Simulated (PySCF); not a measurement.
## Geometry relaxation, with input and output: C$_{6}$H$_{13}$N$_{3}$Ti (part 2 of 2)

Continued. System: C$_{6}$H$_{13}$N$_{3}$Ti (Ti(C5H4Me)(NH2)3), SMILES C[c-]12->[Ti+]345([NH2])([NH2])([NH2])<-[cH]([cH]->3[cH]->41)[cH]->52. Method: PBE0-D3(BJ)/def2-SVP geometry optimisation, gas phase (PySCF 2.14.0). It belongs to a series of runs on one base structure; here: ligand (all three): Cl to NH2.

Geometry of the input (Å):
```
Ti -0.0920  0.3032  -0.7312
C  0.2930  -0.7226  1.2680
C  0.8387  -2.0950  1.3549
C  1.1235  0.5149  1.2746
C  0.0820  1.5493  1.2549
C  -1.2134  1.0253  1.2830
C  -1.0397  -0.4000  1.2765
H  0.3540  -2.7900  0.7968
H  0.9120  -2.3968  2.4829
H  1.9150  -2.1097  1.0361
H  2.0710  0.6025  1.4219
H  0.3480  2.6233  1.4202
H  -2.2165  1.5888  1.3652
H  -1.9263  -1.1005  1.4090
N  1.4642  0.4433  -1.6282
H  1.5859  0.8467  -2.5652
H  2.1973  -0.2008  -1.4611
N  -1.1042  1.7460  -1.6007
H  -0.9867  2.6802  -1.3263
H  -1.4091  1.7305  -2.5894
N  -0.9109  -1.1006  -1.6473
H  -0.6283  -1.3856  -2.6189
H  -1.8002  -1.3627  -1.4974
```

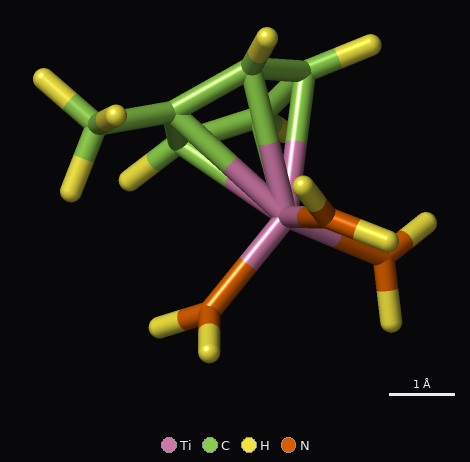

*The geometry at step 11 of the log (stick view, seen at a tilt).*

Trajectory as extended XYZ, continued:
```
23
Properties=species:S:1:pos:R:3:forces:R:3 step=8 energy=-33993.85828
Ti   -0.1500    0.3972   -0.7779    0.0663  -0.1559  -0.0165
C     0.2582   -0.7118    1.2952    0.0961  -0.0470   0.0349
C     0.7705   -2.1152    1.3006    0.1023   0.0505   0.0528
C     1.0290    0.4734    1.2883   -0.0819  -0.0105  -0.0204
C     0.1482    1.5853    1.2570    0.0979   0.0111  -0.0339
C    -1.1740    1.0903    1.2692   -0.0536  -0.0157   0.0352
C    -1.1069   -0.3207    1.2767   -0.1366   0.1247  -0.0098
H     0.1751   -2.7506    0.6313   -0.0147  -0.0220  -0.0020
H     0.7432   -2.5434    2.3162   -0.0545  -0.0227  -0.0097
H     1.8175   -2.1566    0.9651   -0.0226   0.0038  -0.0336
H     2.1149    0.5216    1.2550    0.0439   0.0102   0.0213
H     0.4533    2.6296    1.1995   -0.0360   0.0126   0.0237
H    -2.0842    1.6842    1.2125   -0.0023   0.0089   0.0132
H    -1.9622   -0.9950    1.2532    0.0135  -0.0298   0.0012
N     1.5486    0.3494   -1.6062   -0.0297  -0.0131  -0.0349
H     1.7619    0.9738   -2.3784    0.0087   0.0089   0.0011
H     2.3911   -0.1329   -1.3079   -0.0013   0.0180   0.0058
N    -0.9984    1.8611   -1.6138    0.0216   0.0876   0.0028
H    -1.1417    2.7992   -1.2516    0.0045  -0.0189   0.0072
H    -1.5111    1.7549   -2.4851   -0.0135  -0.0518   0.0100
N    -0.9523   -1.1409   -1.5400   -0.0292   0.0751  -0.0672
H    -0.5077   -1.5912   -2.3340    0.0042  -0.0085  -0.0050
H    -1.7657   -1.6721   -1.2463    0.0168  -0.0155   0.0237
23
Properties=species:S:1:pos:R:3:forces:R:3 step=9 energy=-33993.86175
Ti   -0.1461    0.3967   -0.7824    0.0770  -0.1259  -0.0293
C     0.2547   -0.7130    1.2949   -0.0042  -0.0059   0.0179
C     0.7635   -2.1174    1.3077    0.0132   0.0190  -0.0006
C     1.0285    0.4695    1.2855    0.0024   0.0034   0.0296
C     0.1526    1.5848    1.2549    0.0411   0.0142  -0.0125
C    -1.1724    1.0951    1.2682   -0.0184   0.0068   0.0262
C    -1.1116   -0.3152    1.2737   -0.0375   0.0480   0.0094
H     0.1681   -2.7524    0.6365    0.0042  -0.0056   0.0018
H     0.7212   -2.5459    2.3225   -0.0169  -0.0116  -0.0003
H     1.8107   -2.1635    0.9751   -0.0052  -0.0023  -0.0095
H     2.1166    0.5148    1.2664   -0.0167   0.0032  -0.0049
H     0.4593    2.6290    1.2088   -0.0230   0.0124   0.0020
H    -2.0810    1.6926    1.2204    0.0071   0.0096  -0.0059
H    -1.9698   -0.9861    1.2563    0.0187  -0.0278  -0.0122
N     1.5515    0.3447   -1.6133   -0.0266   0.0035  -0.0121
H     1.7690    0.9780   -2.3772    0.0027   0.0042   0.0031
H     2.3954   -0.1300   -1.3073    0.0020   0.0077   0.0025
N    -0.9869    1.8622   -1.6225   -0.0071   0.0705   0.0063
H    -1.1402    2.7989   -1.2612    0.0111  -0.0125   0.0072
H    -1.5110    1.7438   -2.4856   -0.0047  -0.0400   0.0119
N    -0.9522   -1.1344   -1.5517   -0.0495   0.0290  -0.0436
H    -0.5020   -1.5914   -2.3390    0.0042   0.0007  -0.0018
H    -1.7607   -1.6710   -1.2525    0.0261  -0.0006   0.0149
23
Properties=species:S:1:pos:R:3:forces:R:3 step=10 energy=-33993.86337
Ti   -0.1413    0.3945   -0.7850    0.0670  -0.0888  -0.0007
C     0.2509   -0.7130    1.2970   -0.0474   0.0264   0.0030
C     0.7560   -2.1186    1.3126   -0.0365  -0.0076  -0.0270
C     1.0278    0.4673    1.2879    0.0359   0.0142   0.0339
C     0.1559    1.5854    1.2539   -0.0070   0.0095   0.0001
C    -1.1713    1.1000    1.2665    0.0036   0.0126   0.0081
C    -1.1154   -0.3100    1.2717    0.0208  -0.0045   0.0127
H     0.1617   -2.7516    0.6377    0.0100   0.0058   0.0010
H     0.7018   -2.5503    2.3255    0.0088   0.0006   0.0035
H     1.8036   -2.1686    0.9831    0.0061  -0.0032   0.0094
H     2.1166    0.5104    1.2756   -0.0325  -0.0029  -0.0134
H     0.4619    2.6300    1.2115   -0.0049   0.0048  -0.0048
H    -2.0775    1.7015    1.2191    0.0089   0.0047  -0.0116
H    -1.9735   -0.9811    1.2538    0.0093  -0.0146  -0.0125
N     1.5553    0.3409   -1.6165   -0.0150   0.0122  -0.0043
H     1.7728    0.9799   -2.3757    0.0031   0.0013   0.0038
H     2.4011   -0.1280   -1.3070    0.0045   0.0011   0.0003
N    -0.9773    1.8624   -1.6253   -0.0108   0.0304   0.0047
H    -1.1358    2.7984   -1.2654    0.0056  -0.0025   0.0009
H    -1.5089    1.7315   -2.4820   -0.0042  -0.0146   0.0111
N    -0.9517   -1.1307   -1.5601   -0.0467   0.0139  -0.0278
H    -0.4982   -1.5912   -2.3436    0.0007   0.0016   0.0014
H    -1.7573   -1.6695   -1.2571    0.0206  -0.0008   0.0082
23
Properties=species:S:1:pos:R:3:forces:R:3 step=11 energy=-33993.86431
Ti   -0.1358    0.3914   -0.7861    0.0447  -0.0450   0.0177
C     0.2463   -0.7123    1.2994   -0.0391   0.0327  -0.0060
C     0.7470   -2.1193    1.3157   -0.0421  -0.0207  -0.0298
C     1.0269    0.4659    1.2924    0.0261   0.0143   0.0198
C     0.1583    1.5862    1.2535   -0.0309   0.0064   0.0077
C    -1.1705    1.1046    1.2632    0.0080   0.0115  -0.0068
C    -1.1190   -0.3055    1.2693    0.0385  -0.0260   0.0090
H     0.1555   -2.7494    0.6356    0.0074   0.0090  -0.0004
H     0.6838   -2.5543    2.3268    0.0159   0.0060   0.0042
H     1.7963   -2.1723    0.9920    0.0083  -0.0015   0.0161
H     2.1155    0.5063    1.2835   -0.0207  -0.0064  -0.0126
H     0.4643    2.6309    1.2114    0.0075  -0.0025  -0.0057
H    -2.0739    1.7100    1.2117    0.0039   0.0011  -0.0103
H    -1.9766   -0.9775    1.2477    0.0006   0.0021  -0.0078
N     1.5608    0.3375   -1.6164   -0.0010   0.0129   0.0000
H     1.7787    0.9801   -2.3725    0.0014   0.0014   0.0030
H     2.4080   -0.1272   -1.3045    0.0041  -0.0037   0.0002
N    -0.9683    1.8623   -1.6254   -0.0036  -0.0099   0.0042
H    -1.1301    2.7983   -1.2679    0.0006   0.0049  -0.0006
H    -1.5056    1.7213   -2.4769   -0.0061   0.0043   0.0052
N    -0.9517   -1.1282   -1.5665   -0.0326   0.0139  -0.0130
H    -0.4970   -1.5920   -2.3472    0.0005   0.0008   0.0009
H    -1.7557   -1.6672   -1.2604    0.0087  -0.0055   0.0050
23
Properties=species:S:1:pos:R:3:forces:R:3 step=12 energy=-33993.86486
Ti   -0.1300    0.3884   -0.7864    0.0245  -0.0177   0.0237
C     0.2408   -0.7113    1.3011   -0.0118   0.0222  -0.0067
C     0.7367   -2.1203    1.3173   -0.0209  -0.0169  -0.0153
C     1.0253    0.4645    1.2970    0.0030   0.0096   0.0031
C     0.1599    1.5871    1.2526   -0.0309   0.0016   0.0092
C    -1.1703    1.1093    1.2578    0.0048   0.0051  -0.0116
C    -1.1227   -0.3011    1.2657    0.0256  -0.0232   0.0018
H     0.1489   -2.7468    0.6310    0.0017   0.0062  -0.0014
H     0.6659   -2.5576    2.3269    0.0091   0.0055   0.0019
H     1.7885   -2.1758    1.0019    0.0048   0.0007   0.0120
H     2.1136    0.5015    1.2898   -0.0005  -0.0057  -0.0067
H     0.4677    2.6312    1.2092    0.0125  -0.0051  -0.0040
H    -2.0708    1.7181    1.1994   -0.0008  -0.0030  -0.0047
H    -1.9804   -0.9728    1.2391   -0.0073   0.0113  -0.0023
N     1.5678    0.3334   -1.6136    0.0089   0.0107   0.0030
H     1.7866    0.9798   -2.3662    0.0019  -0.0001   0.0015
H     2.4160   -0.1279   -1.2988    0.0012  -0.0047  -0.0016
N    -0.9588    1.8618   -1.6252   -0.0012  -0.0247   0.0023
H    -1.1224    2.7972   -1.2671   -0.0025   0.0075  -0.0044
H    -1.5020    1.7156   -2.4721   -0.0059   0.0150   0.0007
N    -0.9523   -1.1260   -1.5708   -0.0149   0.0142  -0.0021
H    -0.4956   -1.5933   -2.3483   -0.0016  -0.0003   0.0001
H    -1.7551   -1.6651   -1.2622    0.0004  -0.0082   0.0016
23
Properties=species:S:1:pos:R:3:forces:R:3 step=13 energy=-33993.86510
Ti   -0.1251    0.3861   -0.7861    0.0068   0.0075   0.0062
C     0.2360   -0.7108    1.3019    0.0109   0.0020  -0.0035
C     0.7285   -2.1211    1.3185    0.0028  -0.0053   0.0013
C     1.0233    0.4632    1.3006   -0.0141   0.0028  -0.0049
C     0.1602    1.5874    1.2522   -0.0162   0.0016   0.0067
C    -1.1708    1.1122    1.2524    0.0005   0.0012  -0.0081
C    -1.1261   -0.2983    1.2620    0.0057  -0.0101  -0.0024
H     0.1444   -2.7452    0.6271   -0.0022   0.0009  -0.0017
H     0.6522   -2.5593    2.3273   -0.0017   0.0012  -0.0006
H     1.7828   -2.1779    1.0112   -0.0002   0.0016   0.0036
H     2.1114    0.4974    1.2948    0.0105  -0.0026  -0.0012
H     0.4708    2.6306    1.2079    0.0085  -0.0049  -0.0028
H    -2.0695    1.7229    1.1882   -0.0039  -0.0034  -0.0001
H    -1.9849   -0.9683    1.2313   -0.0079   0.0114   0.0008
N     1.5748    0.3302   -1.6093    0.0099   0.0050   0.0060
H     1.7960    0.9779   -2.3601   -0.0002   0.0002   0.0003
H     2.4224   -0.1305   -1.2922   -0.0011  -0.0047  -0.0015
N    -0.9514    1.8615   -1.6252    0.0011  -0.0243   0.0021
H    -1.1152    2.7968   -1.2668    0.0000   0.0040  -0.0024
H    -1.4976    1.7151   -2.4701   -0.0030   0.0117  -0.0017
N    -0.9530   -1.1240   -1.5736   -0.0035   0.0111   0.0060
H    -0.4959   -1.5938   -2.3494   -0.0003  -0.0001  -0.0022
H    -1.7561   -1.6623   -1.2644   -0.0024  -0.0068   0.0002
23
Properties=species:S:1:pos:R:3:forces:R:3 step=14 energy=-33993.86516
Ti   -0.1219    0.3852   -0.7861    0.0014   0.0087  -0.0041
C     0.2321   -0.7108    1.3021    0.0137  -0.0073   0.0006
C     0.7225   -2.1220    1.3196    0.0119   0.0044   0.0091
C     1.0211    0.4621    1.3027   -0.0127  -0.0022  -0.0049
C     0.1596    1.5874    1.2517   -0.0030  -0.0007   0.0026
C    -1.1719    1.1142    1.2480   -0.0012  -0.0008  -0.0019
C    -1.1290   -0.2965    1.2586   -0.0061  -0.0002  -0.0030
H     0.1411   -2.7445    0.6247   -0.0026  -0.0021  -0.0014
H     0.6414   -2.5605    2.3279   -0.0071  -0.0020  -0.0016
H     1.7786   -2.1796    1.0185   -0.0024   0.0009  -0.0017
H     2.1093    0.4940    1.2984    0.0088   0.0004   0.0020
H     0.4733    2.6297    1.2068    0.0028  -0.0012  -0.0017
H    -2.0697    1.7257    1.1800   -0.0035  -0.0027   0.0022
H    -1.9895   -0.9641    1.2252   -0.0049   0.0057   0.0018
N     1.5802    0.3275   -1.6050    0.0060   0.0025   0.0065
H     1.8037    0.9761   -2.3544    0.0009  -0.0012  -0.0004
H     2.4269   -0.1340   -1.2862   -0.0020  -0.0030  -0.0024
N    -0.9453    1.8613   -1.6262   -0.0023  -0.0071   0.0005
H    -1.1079    2.7961   -1.2657    0.0020   0.0012  -0.0035
H    -1.4929    1.7182   -2.4708   -0.0001   0.0058  -0.0016
N    -0.9531   -1.1223   -1.5751    0.0019   0.0037   0.0066
H    -0.4949   -1.5932   -2.3497   -0.0015   0.0005  -0.0023
H    -1.7566   -1.6604   -1.2666    0.0000  -0.0033  -0.0013
```

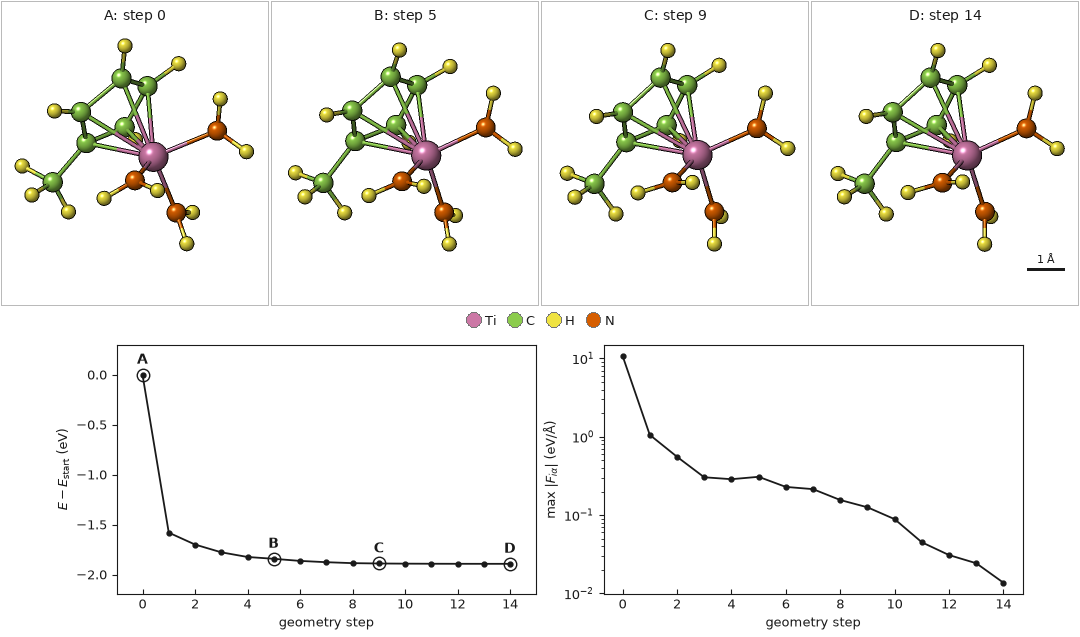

*Frames of the relaxation (ball-and-stick view, seen at a tilt) above the curves, on which the letters mark them (steps are counted from 0).*

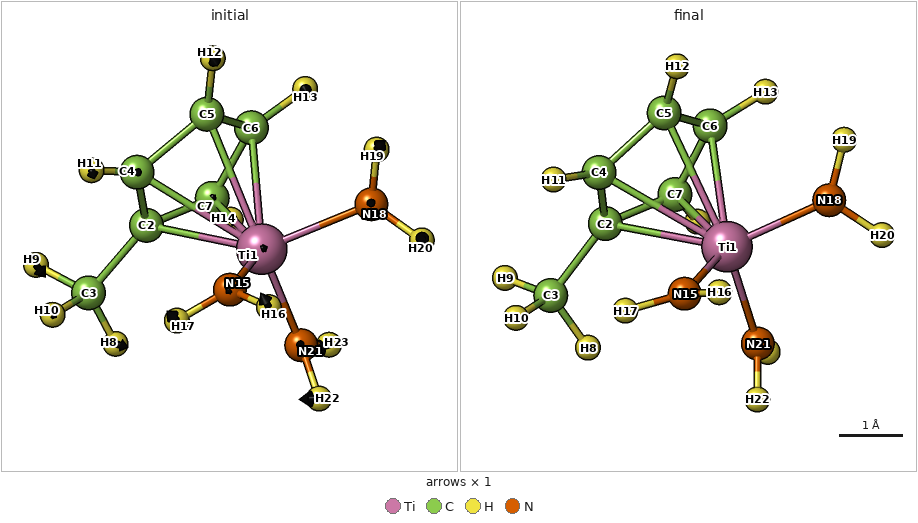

*Before (left) and after (right) the relaxation, at one scale (ball-and-stick view, seen at a tilt). The black arrows give the displacements, at true length.*

After 14 geometry steps the energy has fallen by 1.892 eV. The largest force component goes from 11 to 0.014 eV/Å. The largest move after the best rigid fit is that of H23, 0.44 Å. By element the largest moves are H 0.44 Å, N 0.12 Å, Ti 0.11 Å, C 0.09 Å. Among the contacts that change: C4–H11 0.963 → 1.089 Å, Ti1–C2 2.280 → 2.385 Å, Ti1–N15 1.802 → 1.890 Å, C3–H8 1.015 → 1.099 Å. Among the angles that change: Ti1–C5–H12 130.6° → 118.8°, Ti1–C4–H11 130.3° → 118.5°, Ti1–C6–H13 127.5° → 118.6°. (Atoms are counted from 1 in the order of the input.)

Summary:

```tsv
quantity	value
outcome	converged
total energy	−1249.251513 hartree
dipole moment	0.51 D
point group	C1
wall time	2.7 min (CPU time 7 min)
peak memory	1.5 GiB
```

Hardware used: 2 threads of AMD EPYC 9R45. The host was shared with other jobs.
